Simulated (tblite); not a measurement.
## Run report: C$_{7}$H$_{13}$BS, geometry relaxation

System: C$_{7}$H$_{13}$BS.
Method: GFN2-xTB geometry optimisation, gas phase (tblite 0.8.0).

It belongs to a series of runs on one base structure; here: constitutional isomer.

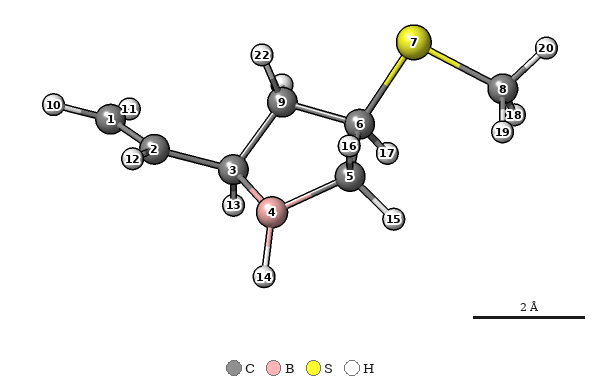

**Figure 1.** The starting structure (ball-and-stick view, seen at a tilt; atoms are numbered from 1 in the order of the input). Bond lengths as drawn: B–C 1.57 to 1.58 Å, B–H 1.18 Å, C–C 1.32 to 1.53 Å, C–H 1.09 to 1.12 Å and C–S 1.82 to 1.84 Å.

The input:
```
{"job": {"kind": "relax", "xc": "GFN2-xTB", "basis": "xTB"}, "charge": 0, "multiplicity": 1}
C     -3.594300     0.727300     0.432500
C     -2.728400    -0.271200     0.423200
C     -1.420100    -0.180600    -0.332000
B     -0.626800    -1.532000    -0.335100
C      0.876500    -1.232800     0.044600
C      0.955400     0.295700    -0.004000
S      2.162500     0.952800     1.214600
C      3.656200     0.468400     0.290400
C     -0.445300     0.817600     0.291900
H     -4.535200     0.639300     0.993000
H     -3.407500     1.643400    -0.118300
H     -2.967600    -1.179500     0.994800
H     -1.639400     0.098500    -1.383700
H     -0.882100    -2.372800    -1.126300
H      1.563000    -1.682600    -0.700600
H      1.083100    -1.623200     1.067300
H      1.249400     0.628800    -1.022300
H      3.646400     0.933800    -0.716600
H      3.693700    -0.636500     0.186100
H      4.553900     0.805500     0.846100
H     -0.595000     1.843700    -0.132700
H     -0.608500     0.875700     1.394100
```

The first line tells a small driver script what to run in tblite; the rest is the geometry in Å.

Hardware: 1 CPU thread, shared host.

Launched with:
```bash
OMP_NUM_THREADS=1 python <driver script> task.json out
```

Output:
```
step      E/eV     max force
  0    -708.32615    1.837
  1    -708.46824    1.236
  2    -708.55699    0.739
  3    -708.59539    0.609
  4    -708.62791    0.362
  5    -708.64312    0.337
  6    -708.65848    0.302
  7    -708.67267    0.271
  8    -708.68338    0.253
  9    -708.69285    0.231
 10    -708.70133    0.199
 11    -708.70888    0.184
 12    -708.71588    0.196
 13    -708.72207    0.183
 14    -708.72700    0.177
 15    -708.73083    0.141
 16    -708.73391    0.150
 17    -708.73643    0.135
 18    -708.73848    0.124
 19    -708.74024    0.122
 20    -708.74200    0.127
 21    -708.74374    0.128
 22    -708.74506    0.069
 23    -708.74587    0.070
 24    -708.74652    0.068
 25    -708.74730    0.095
 26    -708.74821    0.085
 27    -708.74903    0.072
 28    -708.74965    0.072
 29    -708.75019    0.069
 30    -708.75073    0.071
 31    -708.75125    0.046
 32    -708.75173    0.043
 33    -708.75226    0.055
 34    -708.75298    0.079
 35    -708.75386    0.081
 36    -708.75472    0.062
 37    -708.75543    0.060
 38    -708.75610    0.074
 39    -708.75690    0.079
 40    -708.75781    0.068
 41    -708.75872    0.064
 42    -708.75952    0.067
 43    -708.76034    0.071
 44    -708.76139    0.074
 45    -708.76270    0.100
 46    -708.76419    0.090
 47    -708.76582    0.107
 48    -708.76772    0.096
 49    -708.76997    0.122
 50    -708.77274    0.126
 51    -708.77585    0.142
 52    -708.77871    0.200
 53    -708.78103    0.236
 54    -708.78422    0.110
 55    -708.78663    0.085
 56    -708.78858    0.096
 57    -708.79049    0.126
 58    -708.79227    0.112
 59    -708.79429    0.075
 60    -708.79599    0.144
 61    -708.79730    0.108
 62    -708.79895    0.097
 63    -708.80153    0.090
 64    -708.80383    0.108
 65    -708.80635    0.122
 66    -708.80827    0.112
 67    -708.81007    0.108
 68    -708.81139    0.095
 69    -708.81202    0.167
 70    -708.81322    0.077
 71    -708.81404    0.063
 72    -708.81522    0.074
 73    -708.81630    0.081
 74    -708.81738    0.084
 75    -708.81824    0.061
 76    -708.81909    0.063
 77    -708.82004    0.082
 78    -708.82096    0.081
 79    -708.82175    0.070
 80    -708.82252    0.065
 81    -708.82347    0.073
 82    -708.82453    0.082
 83    -708.82550    0.064
 84    -708.82630    0.077
 85    -708.82715    0.068
 86    -708.82829    0.093
 87    -708.82985    0.107
 88    -708.83139    0.087
 89    -708.83285    0.082
 90    -708.83437    0.089
 91    -708.83619    0.136
 92    -708.83802    0.133
 93    -708.83960    0.099
 94    -708.84039    0.075
 95    -708.84075    0.071
 96    -708.84107    0.066
 97    -708.84145    0.039
 98    -708.84178    0.035
 99    -708.84201    0.041
100    -708.84218    0.040
101    -708.84237    0.035
102    -708.84259    0.033
103    -708.84280    0.034
104    -708.84296    0.034
105    -708.84308    0.033
106    -708.84322    0.041
107    -708.84340    0.045
108    -708.84360    0.040
109    -708.84378    0.031
110    -708.84393    0.032
111    -708.84406    0.028
112    -708.84417    0.026
113    -708.84428    0.021
114    -708.84439    0.020
115    -708.84446    0.017
116    -708.84452    0.022
117    -708.84457    0.014
118    -708.84462    0.016
119    -708.84467    0.014
120    -708.84470    0.012
121    -708.84473    0.013
122    -708.84477    0.013
123    -708.84481    0.017
124    -708.84487    0.017
125    -708.84493    0.020
126    -708.84500    0.022
127    -708.84507    0.022
128    -708.84514    0.021
129    -708.84521    0.022
130    -708.84527    0.018
131    -708.84533    0.015
132    -708.84538    0.014
133    -708.84544    0.017
134    -708.84550    0.016
135    -708.84556    0.019
136    -708.84563    0.018
137    -708.84571    0.018
138    -708.84581    0.032
139    -708.84591    0.030
140    -708.84599    0.020
141    -708.84605    0.017
142    -708.84611    0.015
143    -708.84617    0.019
144    -708.84621    0.012
145    -708.84624    0.007
```

Trajectory as extended XYZ (Å, eV, eV/Å), 5 of the 146 frames kept, from step=0 to step=145:
```
22
Properties=species:S:1:pos:R:3:forces:R:3 step=0 energy=-708.32615
C    -3.5943    0.7273    0.4325   -0.5380  -0.1010   0.2550
C    -2.7284   -0.2712    0.4232   -0.2950   0.1860   0.0210
C    -1.4201   -0.1806   -0.3320   -0.5010  -0.5810   0.3070
B    -0.6268   -1.5320   -0.3351    0.6100  -0.2450  -1.7150
C     0.8765   -1.2328    0.0446   -0.1940  -0.5170   0.0490
C     0.9554    0.2957   -0.0040    0.0480   0.1400  -0.0390
S     2.1625    0.9528    1.2146    0.2690   0.0010  -0.5140
C     3.6562    0.4684    0.2904    0.6050  -0.2440  -0.2160
C    -0.4453    0.8176    0.2919   -0.2910   1.2870   0.3720
H    -4.5352    0.6393    0.9930    0.5310   0.2520  -0.3700
H    -3.4075    1.6434   -0.1183   -0.1600  -0.2100   0.1990
H    -2.9676   -1.1795    0.9948    0.3430   0.4070  -0.3460
H    -1.6394    0.0985   -1.3837    0.0500   0.0070   0.4510
H    -0.8821   -2.3728   -1.1263   -0.2400  -0.2340   0.6720
H     1.5630   -1.6826   -0.7006   -0.1170   0.0700   0.7390
H     1.0831   -1.6232    1.0673    0.2400   0.3140  -0.6800
H     1.2494    0.6288   -1.0223    0.0680  -0.1400   0.5580
H     3.6464    0.9338   -0.7166   -0.0300  -0.2210   0.6580
H     3.6937   -0.6365    0.1861   -0.0620   0.7080   0.1060
H     4.5539    0.8055    0.8461   -0.6620  -0.1500  -0.2990
H    -0.5950    1.8437   -0.1327    0.1970  -0.6850   0.4920
H    -0.6085    0.8757    1.3941    0.1290  -0.0420  -0.6990
22
Properties=species:S:1:pos:R:3:forces:R:3 step=36 energy=-708.75472
C    -3.6440    0.7252    0.3842   -0.0070  -0.0270  -0.0330
C    -2.7368   -0.2338    0.3866    0.0300   0.0080   0.0170
C    -1.4323   -0.1716   -0.3633    0.0150   0.0040   0.0240
B    -0.6256   -1.5275   -0.4985   -0.0090   0.0310   0.0430
C     0.8591   -1.2307   -0.0733    0.0150   0.0560  -0.0170
C     0.9547    0.2986   -0.0518   -0.0330   0.0380  -0.0080
S     2.1910    0.9658    1.1280    0.0050  -0.0600  -0.0150
C     3.7238    0.4762    0.2858   -0.0170   0.0180   0.0040
C    -0.4371    0.7857    0.3411   -0.0330  -0.0110   0.0110
H    -4.5405    0.6519    0.9756   -0.0350   0.0300  -0.0170
H    -3.5293    1.6204   -0.2048   -0.0040  -0.0010  -0.0100
H    -2.8917   -1.1104    1.0021    0.0290   0.0030   0.0060
H    -1.6377    0.2375   -1.3623    0.0180  -0.0270   0.0300
H    -1.0674   -2.5619   -0.8021    0.0040  -0.0340  -0.0250
H     1.6543   -1.6858   -0.6636   -0.0010  -0.0240  -0.0100
H     0.9916   -1.5946    0.9524   -0.0160  -0.0270  -0.0220
H     1.2268    0.6784   -1.0407    0.0260   0.0060  -0.0030
H     3.7502    0.9239   -0.7039    0.0060  -0.0060  -0.0120
H     3.7904   -0.6063    0.2210   -0.0210   0.0170   0.0140
H     4.5379    0.8617    0.8899    0.0260  -0.0050  -0.0110
H    -0.5967    1.8312    0.0826    0.0030   0.0030   0.0010
H    -0.5514    0.6856    1.4220   -0.0020   0.0080   0.0310
22
Properties=species:S:1:pos:R:3:forces:R:3 step=72 energy=-708.81522
C    -3.7983    0.5826    0.0355    0.0080   0.0030   0.0010
C    -2.7491   -0.0652    0.5103   -0.0720   0.0030  -0.0010
C    -1.4162   -0.1050   -0.1623   -0.0200   0.0290   0.0190
B    -0.6655   -1.4762   -0.3972   -0.0030  -0.0050   0.0030
C     0.8697   -1.1933   -0.1903   -0.0100   0.0220   0.0010
C     0.9718    0.3180    0.0592    0.0440   0.0290   0.0130
S     2.3031    0.8104    1.2236   -0.0630  -0.0380  -0.0010
C     3.7612    0.4231    0.2159    0.0340  -0.0040  -0.0200
C    -0.3847    0.7420    0.6139    0.0430   0.0220   0.0080
H    -4.7370    0.6323    0.5633    0.0320  -0.0520  -0.0340
H    -3.7559    1.1026   -0.9103   -0.0330  -0.0240   0.0520
H    -2.8041   -0.5746    1.4646   -0.0070   0.0270  -0.0220
H    -1.5322    0.3485   -1.1569    0.0080   0.0090  -0.0370
H    -1.1419   -2.5068   -0.6613   -0.0150   0.0050  -0.0190
H     1.5212   -1.5126   -1.0051    0.0290  -0.0260   0.0200
H     1.2125   -1.7343    0.6976   -0.0030   0.0250   0.0140
H     1.1754    0.8494   -0.8753    0.0080  -0.0200  -0.0120
H     3.6502    0.8669   -0.7701    0.0000   0.0060   0.0160
H     3.8920   -0.6530    0.1398   -0.0230   0.0050  -0.0060
H     4.6120    0.8624    0.7267    0.0090  -0.0120  -0.0150
H    -0.5548    1.8141    0.5110    0.0040  -0.0230   0.0180
H    -0.4399    0.4880    1.6745    0.0320   0.0210   0.0040
22
Properties=species:S:1:pos:R:3:forces:R:3 step=109 energy=-708.84378
C    -3.8623    0.3784   -0.0438    0.0100   0.0050   0.0000
C    -2.7295    0.0114    0.5279   -0.0190   0.0160  -0.0010
C    -1.3914    0.0395   -0.1332   -0.0010  -0.0170  -0.0060
B    -0.6989   -1.3531   -0.4416    0.0090  -0.0030  -0.0070
C     0.8305   -1.1772   -0.1242    0.0060   0.0170   0.0050
C     1.0068    0.3287    0.1109    0.0190  -0.0010  -0.0010
S     2.3836    0.7526    1.2430    0.0080  -0.0040   0.0060
C     3.7845    0.3759    0.1500   -0.0160  -0.0010   0.0140
C    -0.3270    0.8101    0.6755    0.0100  -0.0170  -0.0130
H    -4.8070    0.3193    0.4694    0.0000   0.0050  -0.0040
H    -3.8917    0.7514   -1.0557   -0.0130  -0.0190   0.0210
H    -2.7287   -0.3544    1.5472   -0.0020   0.0060  -0.0070
H    -1.5034    0.5370   -1.1076   -0.0130   0.0060   0.0090
H    -1.2295   -2.3175   -0.8245    0.0080  -0.0110  -0.0040
H     1.5416   -1.5707   -0.8523   -0.0270   0.0110   0.0020
H     1.0400   -1.7039    0.8142   -0.0060   0.0150  -0.0040
H     1.2208    0.8396   -0.8327    0.0010  -0.0080  -0.0070
H     3.6812    0.9367   -0.7756    0.0130   0.0000   0.0170
H     3.8208   -0.6912   -0.0500    0.0040   0.0040   0.0010
H     4.6813    0.6846    0.6766    0.0020  -0.0010  -0.0140
H    -0.4392    1.8917    0.6045    0.0040  -0.0050  -0.0010
H    -0.3928    0.5305    1.7291    0.0030   0.0020  -0.0030
22
Properties=species:S:1:pos:R:3:forces:R:3 step=145 energy=-708.84624
C    -3.8776    0.3372   -0.0107   -0.0010   0.0020  -0.0020
C    -2.7193    0.0303    0.5445    0.0000   0.0020   0.0010
C    -1.3976    0.0548   -0.1513   -0.0020  -0.0010   0.0000
B    -0.7120   -1.3406   -0.4647   -0.0020   0.0000  -0.0010
C     0.8181   -1.1766   -0.1472   -0.0020   0.0010   0.0000
C     1.0147    0.3262    0.0871   -0.0050   0.0010  -0.0020
S     2.3710    0.7273    1.2537    0.0050   0.0000  -0.0030
C     3.7972    0.3698    0.1888   -0.0060   0.0010   0.0030
C    -0.3189    0.8312    0.6330   -0.0040  -0.0030  -0.0020
H    -4.8039    0.2857    0.5357   -0.0010  -0.0050   0.0000
H    -3.9511    0.6487   -1.0402    0.0030   0.0020  -0.0010
H    -2.6824   -0.2794    1.5814    0.0020   0.0010   0.0010
H    -1.5365    0.5456   -1.1251   -0.0020   0.0010   0.0030
H    -1.2448   -2.3014   -0.8541    0.0000   0.0000   0.0030
H     1.5216   -1.5795   -0.8766    0.0030   0.0030   0.0010
H     1.0207   -1.7044    0.7916    0.0010  -0.0020   0.0000
H     1.2565    0.8305   -0.8529    0.0050   0.0050   0.0020
H     3.7370    0.9765   -0.7111    0.0050  -0.0030   0.0010
H     3.8180   -0.6872   -0.0606   -0.0010   0.0020   0.0000
H     4.6839    0.6336    0.7555    0.0000  -0.0010  -0.0020
H    -0.4191    1.9120    0.5366    0.0010  -0.0040   0.0020
H    -0.3863    0.5789    1.6935    0.0000   0.0020  -0.0050
```

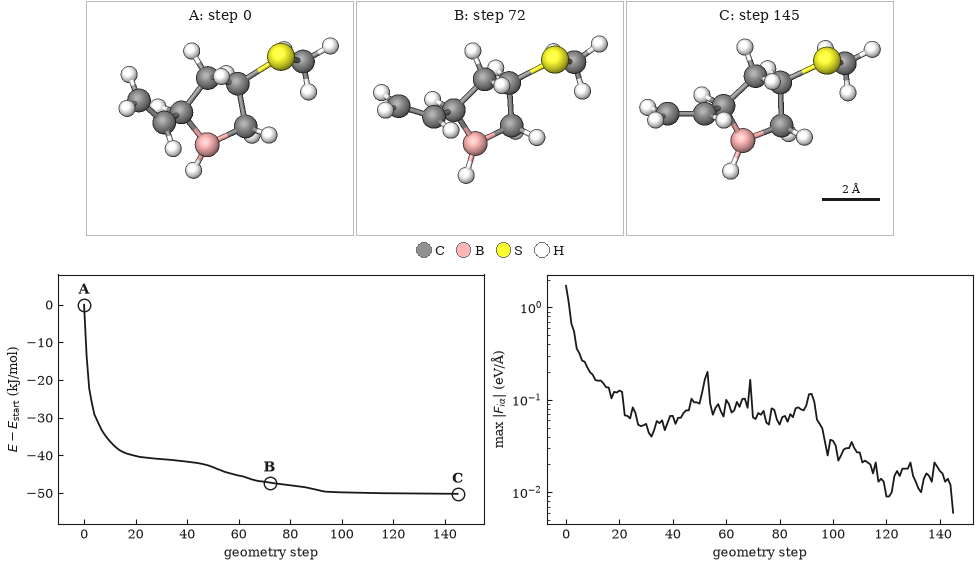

**Figure 2.** Frames of the relaxation (ball-and-stick view, seen at a tilt) above the curves, on which the letters mark them (steps are counted from 0).

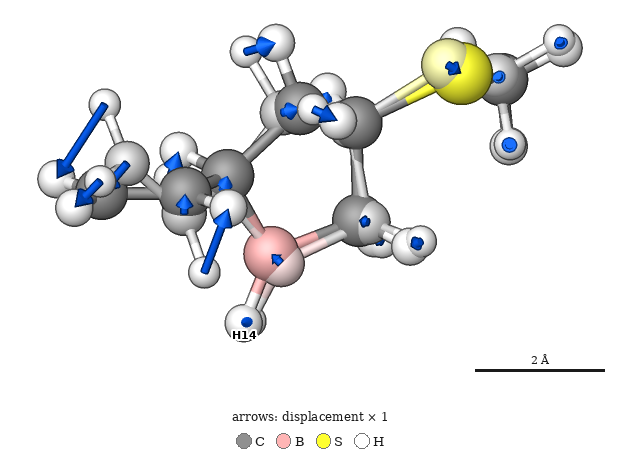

**Figure 3.** Start (faint) and end (solid) with the displacements as blue arrows, at true length (ball-and-stick view, seen at a tilt). The two geometries are laid on each other by the best rigid fit. Over 145 geometry steps the energy falls by 50.2 kJ/mol. Largest force component: 1.7 eV/Å at the start, 0.006 eV/Å at the end. H11 moves most after the best rigid fit: 1.50 Å. Largest moves by element: H 1.50 Å, C 0.66 Å, S 0.28 Å, B 0.21 Å. Among the contacts that change: C9–H21 1.121 → 1.090 Å, C8–H20 1.108 → 1.085 Å, C1–H10 1.099 → 1.077 Å, C2–C3 1.513 → 1.494 Å. Among the angles that change: C5–B4–H14 120.1° → 126.8°, B4–C5–H15 110.5° → 117.0°, C3–B4–H14 120.3° → 126.4°. (Atoms are counted from 1 in the order of the input.)

Summary:

```csv
quantity,value
outcome,converged
total energy,−708.8462 eV
wall time,1.2 s
peak memory,0.18 GiB
```

Hardware used: one thread of Arm Neoverse V1. The machine was shared with other jobs.
